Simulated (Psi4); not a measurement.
# HF/def2-SVP (core potential, sweep point 1) run of TlI (thallium iodide)

What is the vertical ionisation energy of TlI (thallium iodide) at HF/def2-SVP (core potential, sweep point 1)? 

The results are computed with Psi4 1.11.

## (1) The structure to begin with

TlI has 2 atoms, charge 0, and is taken as a singlet. SMILES: `[I][Tl]`. The shape comes from GFN2-xTB, which is rough for such elements, and wasn't checked as a minimum.

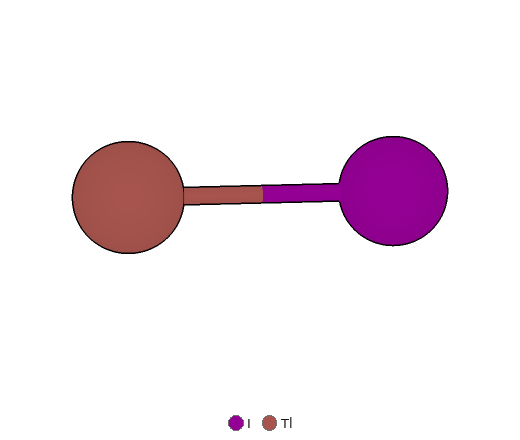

The structure, seen from a chosen angle (iodine purple, thallium brown).

## (2) A single-point energy at HF/def2-SVP (core potential, sweep point 1)

File job.dat:

```
memory 1.6 GB

molecule molecule1 {
  0 1
  I      0.000000     0.000000     0.000000
  Tl     0.000000     0.000000     2.824060
  symmetry c1
}

set basis def2-SVP
set puream true
set scf_type pk

energy('hf')
print_variables()
```

On the command line:

```
$ psi4 -i job.dat -o job.out -n 1
```

job.out, cut to the lines that bear on the results:

```text
[...]
    !!!  WARNING: ECP capability is in beta. Please check occupations closely.  !!!
[...]
  Running in c1 symmetry.
[...]
  Nuclear repulsion =   98.375401231471741
[...]
  Multiplicity = 1
[...]
  Nalpha       = 23
  Nbeta        = 23
[...]
    Number of basis functions: 52
[...]
   @RHF iter   1:  -468.07099635081420   -4.50003e+00   9.55583e-03 ADIIS/DIIS
[...]
   @RHF iter   8:  -468.25399958688240   -1.28763e-07   6.78515e-07 DIIS
[...]
    Orbital Energies [Eh]
    ---------------------
    Doubly Occupied:
       1A     -7.684425     2A     -5.676624     3A     -5.535422
       4A     -5.531428     5A     -5.531428     6A     -3.503181
       7A     -3.503181     8A     -3.498736     9A     -2.229747
      10A     -2.228001    11A     -2.228001    12A     -2.224057
      13A     -2.224057    14A     -0.890166    15A     -0.878805
      16A     -0.878805    17A     -0.874215    18A     -0.874215
      19A     -0.824900    20A     -0.499664    21A     -0.339313
      22A     -0.339313    23A     -0.322108
[...]
  @RHF Final Energy:  -468.25399958688240
   => Energetics <=
    Nuclear Repulsion Energy =             98.3754012314717414
    One-Electron Energy =               -1016.6193475459518822
    Two-Electron Energy =                 449.9899467275977258
    Total Energy =                       -468.2539995868824008
[...]
 Multipole Moments:
 ------------------------------------------------------------------------------------
     Multipole            Electronic (a.u.)      Nuclear  (a.u.)        Total (a.u.)
 ------------------------------------------------------------------------------------
 L = 1.  Multiply by 2.5417464519 to convert [e a0] to [Debye]
 Dipole X            :          0.0000011            0.0000000            0.0000011
 Dipole Y            :          0.0000007            0.0000000            0.0000007
 Dipole Z            :         41.4517885          -39.5472645            1.9045240
 Magnitude           :                                                    1.9045240
[...]
```

Wall time 2.1 s (1 thread of Intel Xeon 6975P-C (Granite Rapids), shared host); peak memory 0.2 GiB.

## (3) The doublet cation, same level

File itl.dat:

```
memory 1600 MB

molecule {
  1 2
  I      0.000000     0.000000     0.000000
  Tl     0.000000     0.000000     2.824060
  symmetry c1
}

set {
  basis     def2-SVP
  reference uhf
  puream    true
  scf_type  pk
  maxiter   150
}

energy_value, wavefunction = energy('hf', return_wfn=True)
print_variables()
```

On the command line:

```
$ psi4 -i itl.dat -o itl.out -n 1
```

itl.out, cut to the lines that bear on the results:

```text
[...]
    !!!  WARNING: ECP capability is in beta. Please check occupations closely.  !!!
[...]
  Running in c1 symmetry.
[...]
  Nuclear repulsion =   98.375401231471741
[...]
  Multiplicity = 2
[...]
  Nalpha       = 23
  Nbeta        = 22
[...]
    Number of basis functions: 52
[...]
   @UHF iter   1:  -467.78199263427661   -4.21103e+00   8.24017e-03 DIIS/ADIIS
[...]
   @UHF iter  11:  -467.95957608975056   -1.01966e-08   3.76391e-07 DIIS
[...]
   @S^2 Observed:                7.856536426E-01
[...]
    Orbital Energies [Eh]
    ---------------------
    Alpha Occupied:
       1A     -7.948845     2A     -5.907369     3A     -5.813217
       4A     -5.788584     5A     -5.788584     6A     -3.734026
       7A     -3.731797     8A     -3.731797     9A     -2.504214
      10A     -2.496940    11A     -2.496940    12A     -2.476673
      13A     -2.476673    14A     -1.141799    15A     -1.107613
      16A     -1.107613    17A     -1.105104    18A     -1.105104
      19A     -1.084575    20A     -0.739941    21A     -0.592770
      22A     -0.579225    23A     -0.579225
    Alpha Virtual:
      24A     -0.168853    25A     -0.168853    26A     -0.114081
[...]
  @UHF Final Energy:  -467.95957608975056
   => Energetics <=
    Nuclear Repulsion Energy =             98.3754012314717414
    One-Electron Energy =               -1005.4267485996688265
    Two-Electron Energy =                 439.0917712784465152
    Total Energy =                       -467.9595760897505556
  UHF NO Occupations:
  HONO-2 :   21  A 1.9983086
  HONO-1 :   22  A 1.9843232
[...]
 Multipole Moments:
 ------------------------------------------------------------------------------------
     Multipole            Electronic (a.u.)      Nuclear  (a.u.)        Total (a.u.)
 ------------------------------------------------------------------------------------
 L = 1.  Multiply by 2.5417464519 to convert [e a0] to [Debye]
 Dipole X            :         -0.0002118            0.0000000           -0.0002118
 Dipole Y            :         -0.0003212            0.0000000           -0.0003212
 Dipole Z            :         40.7564276          -39.5472645            1.2091631
 Magnitude           :                                                    1.2091631
[...]
```

Wall time 2.1 s (1 thread of Intel Xeon 6975P-C (Granite Rapids), shared host); peak memory 0.2 GiB.

## (4) What came out

Level: HF/def2-SVP (core potential, sweep point 1).

| quantity | value |
| --- | --- |
| singlet TlI: total energy | -468.25400 Eh |
| singlet TlI: dipole moment | 4.84 D |
| singlet TlI: HOMO energy | -8.77 eV |
| singlet TlI: LUMO energy | 0.43 eV |
| singlet TlI: HOMO–LUMO gap | 9.20 eV |
| doublet cation: total energy | -467.95958 Eh |
| doublet cation: HOMO energy (highest over α and β) | -15.34 eV |
| doublet cation: LUMO energy (lowest over α and β) | -7.32 eV |
| doublet cation: ⟨S²⟩ | 0.786 |
| vertical ionisation energy (to the doublet cation) | 8.012 eV |

What this shows: Removing an electron at fixed nuclei costs 8.01 eV (185 kcal/mol). The negative HOMO energy of the first species, 8.77 eV, lies 0.75 eV above that difference.
